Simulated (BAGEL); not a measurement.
# CH3GeO2 (SMILES O=[C](O)[GeH2]) at UHF/3-21G (density fitting with qzvpp-jkfit)

What is the vertical ionisation energy of CH3GeO2 at UHF/3-21G (density fitting with qzvpp-jkfit)? 

The calculation is run with BAGEL 1.2.2.

3 further runs of the same task are left out: 3 that didn't finish. Runs told in other sessions of the task aren't counted.

## 1. The structure to begin with

CH3GeO2 has 7 atoms, charge 0, and is taken as a doublet. As SMILES, `O=[C](O)[GeH2]`. The shape comes from GFN2-xTB, which is rough for such elements, and wasn't checked as a minimum.

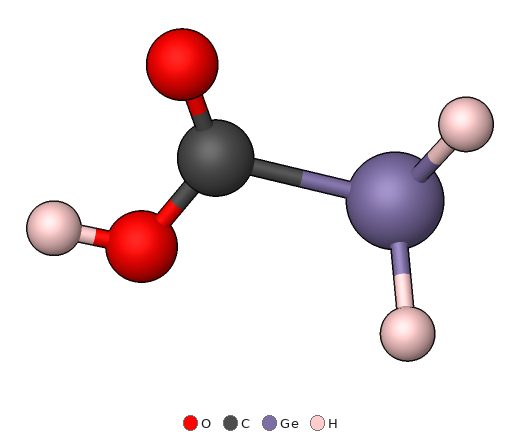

Viewed from a chosen angle; oxygen red, carbon dark grey, germanium purple, hydrogen pink.

## 2. A single-point energy at UHF/3-21G (density fitting with qzvpp-jkfit)

Input file hf.json:

```json
{ "bagel": [

{
  "title": "molecule",
  "basis": "3-21g",
  "df_basis": "qzvpp-jkfit",
  "angstrom": true,
  "geometry": [
    { "atom": "O", "xyz": [    0.369280,   -0.177670,    1.678780 ] },
    { "atom": "C", "xyz": [    0.226560,   -0.370290,    0.504830 ] },
    { "atom": "O", "xyz": [    0.980300,   -1.163900,   -0.239600 ] },
    { "atom": "Ge", "xyz": [   -1.228880,    0.468290,   -0.609500 ] },
    { "atom": "H", "xyz": [    1.692150,   -1.589680,    0.273170 ] },
    { "atom": "H", "xyz": [   -1.592590,    1.744060,    0.190610 ] },
    { "atom": "H", "xyz": [   -0.446820,    1.089190,   -1.798290 ] }
  ]
},
{
  "title": "uhf",
  "nopen": 1
},
{
  "title": "print",
  "file": "orbitals.molden",
  "orbitals": true
}

]}
```

Started as:

```bash
$ BAGEL_NUM_THREADS=1 BAGEL hf.json > hf.out
```

Log:

```text
* using 1 threads per process

  ===============================================================
  ===============================================================

  *** Geometry ***

  { "atom" : "O", "xyz" : [      0.697838,     -0.335748,      3.172434 ] },
  { "atom" : "C", "xyz" : [      0.428136,     -0.699747,      0.953990 ] },
  { "atom" : "O", "xyz" : [      1.852499,     -2.199452,     -0.452778 ] },
  { "atom" : "Ge", "xyz" : [     -2.322247,      0.884940,     -1.151788 ] },
  { "atom" : "H", "xyz" : [      3.197700,     -3.004060,      0.516216 ] },
  { "atom" : "H", "xyz" : [     -3.009559,      3.295796,      0.360201 ] },
  { "atom" : "H", "xyz" : [     -0.844367,      2.058271,     -3.398276 ] },

  Number of auxiliary basis functions:      549

  Since a DF basis is specified, we compute 2- and 3-index integrals:
    o Being stored without compression. Storage requirement is 0.013 GB

  Number of basis functions:       55
  Number of electrons      :       57

    * METHOD: MOLECULE                             0.25

  *** Open-shell HF ***

  === Nuclear Repulsion ===
   243.9223153922

      * DIIS with orbital gradients will be used.

  === UHF iteration (3-21g) ===
      0      -2253.39591828          0.05101081           0.12
      1      -2253.50153687          0.03768976           0.12
      2      -2253.53678562          0.02753255           0.12
      3      -2253.57452765          0.00220176           0.12
      4      -2253.57514185          0.00098865           0.12
      5      -2253.57546073          0.00036285           0.12
      6      -2253.57553203          0.00010225           0.12
      7      -2253.57555076          0.00003763           0.12
      8      -2253.57555856          0.00002263           0.12
      9      -2253.57556507          0.00001631           0.12
     10      -2253.57557122          0.00001194           0.12
     11      -2253.57557611          0.00000893           0.12
     12      -2253.57557879          0.00000815           0.12
     13      -2253.57558075          0.00000705           0.12
     14      -2253.57558415          0.00000455           0.11
     15      -2253.57558523          0.00000194           0.11
     16      -2253.57558525          0.00000103           0.11
     17      -2253.57558525          0.00000066           0.11
     18      -2253.57558526          0.00000034           0.11
     19      -2253.57558526          0.00000018           0.11
     20      -2253.57558526          0.00000013           0.11
     21      -2253.57558526          0.00000012           0.11
     22      -2253.57558526          0.00000011           0.11
     23      -2253.57558526          0.00000008           0.11
     24      -2253.57558526          0.00000006           0.11
     25      -2253.57558526          0.00000003           0.11
     26      -2253.57558526          0.00000002           0.11
     27      -2253.57558526          0.00000001           0.12
     28      -2253.57558526          0.00000001           0.11
    * SCF iteration converged.

    * S^2 (UHF) is 0.7573

    * Permanent dipole moment:
           (    0.159786,     0.479036,     0.598424) a.u.

    * METHOD: UHF                                  3.54

    * METHOD: PRINT                                0.01

  ===============================================================
```

Run time: 3.9 s. Hardware: 1 thread of Arm Neoverse V1, shared host; peak memory 0.1 GiB.

## 3. The singlet cation at the same level

Input file input.json:

```json
{ "bagel": [

{
  "title": "molecule",
  "basis": "3-21g",
  "df_basis": "qzvpp-jkfit",
  "angstrom": true,
  "geometry": [
    { "atom": "O", "xyz": [    0.369280,   -0.177670,    1.678780 ] },
    { "atom": "C", "xyz": [    0.226560,   -0.370290,    0.504830 ] },
    { "atom": "O", "xyz": [    0.980300,   -1.163900,   -0.239600 ] },
    { "atom": "Ge", "xyz": [   -1.228880,    0.468290,   -0.609500 ] },
    { "atom": "H", "xyz": [    1.692150,   -1.589680,    0.273170 ] },
    { "atom": "H", "xyz": [   -1.592590,    1.744060,    0.190610 ] },
    { "atom": "H", "xyz": [   -0.446820,    1.089190,   -1.798290 ] }
  ]
},
{
  "title": "hf",
  "charge": 1
},
{
  "title": "print",
  "file": "orbitals.molden",
  "orbitals": true
}

]}
```

Started as:

```bash
$ BAGEL_NUM_THREADS=1 BAGEL input.json > input.out
```

Log:

```text
* using 1 threads per process

  ===============================================================
  ===============================================================

  *** Geometry ***

  { "atom" : "O", "xyz" : [      0.697838,     -0.335748,      3.172434 ] },
  { "atom" : "C", "xyz" : [      0.428136,     -0.699747,      0.953990 ] },
  { "atom" : "O", "xyz" : [      1.852499,     -2.199452,     -0.452778 ] },
  { "atom" : "Ge", "xyz" : [     -2.322247,      0.884940,     -1.151788 ] },
  { "atom" : "H", "xyz" : [      3.197700,     -3.004060,      0.516216 ] },
  { "atom" : "H", "xyz" : [     -3.009559,      3.295796,      0.360201 ] },
  { "atom" : "H", "xyz" : [     -0.844367,      2.058271,     -3.398276 ] },

  Number of auxiliary basis functions:      549

  Since a DF basis is specified, we compute 2- and 3-index integrals:
    o Being stored without compression. Storage requirement is 0.013 GB

  Number of basis functions:       55
  Number of electrons      :       57

    * METHOD: MOLECULE                             0.25

  *** RHF ***

  === Nuclear Repulsion ===
   243.9223153922

      * DIIS with orbital gradients will be used.

  === RHF iteration (3-21g) ===
      0      -2253.03036299          0.02745516           0.06
      1      -2253.11003982          0.02584625           0.05
      2      -2253.23870493          0.00337887           0.05
      3      -2253.24190809          0.00167047           0.05
      4      -2253.24294612          0.00045681           0.06
      5      -2253.24321172          0.00019107           0.06
      6      -2253.24326637          0.00005462           0.06
      7      -2253.24327010          0.00002543           0.06
      8      -2253.24327075          0.00001149           0.06
      9      -2253.24327096          0.00000601           0.05
     10      -2253.24327099          0.00000346           0.05
     11      -2253.24327100          0.00000167           0.05
     12      -2253.24327101          0.00000073           0.05
     13      -2253.24327101          0.00000037           0.06
     14      -2253.24327101          0.00000021           0.06
     15      -2253.24327101          0.00000008           0.06
     16      -2253.24327101          0.00000004           0.06
     17      -2253.24327101          0.00000002           0.06
     18      -2253.24327101          0.00000001           0.05
     19      -2253.24327101          0.00000001           0.06
    * SCF iteration converged.

    * Permanent dipole moment:
           (    1.161977,     0.110592,     1.130878) a.u.

    * METHOD: HF                                   1.27

    * METHOD: PRINT                                0.01

  ===============================================================
```

It took 1.7 s on 1 thread of Arm Neoverse V1, shared host; peak memory 0.099 GiB.

## 4. What came out

Level: UHF/3-21G (density fitting with qzvpp-jkfit).

| quantity | value |
| --- | --- |
| doublet CH3GeO2: total energy | -2253.57559 Eh |
| doublet CH3GeO2: dipole moment | 1.99 D |
| doublet CH3GeO2: ⟨S²⟩ | 0.757 |
| singlet cation: total energy | -2253.24327 Eh |
| singlet cation: HOMO energy | -16.99 eV |
| singlet cation: LUMO energy | -8.29 eV |
| singlet cation: HOMO–LUMO gap | 8.70 eV |
| vertical ionisation energy (to the singlet cation) | 9.043 eV |

**Reading.** Removing an electron at fixed nuclei costs 9.04 eV (209 kcal/mol). Only the singlet of the ionised species was computed; a triplet could lie lower.
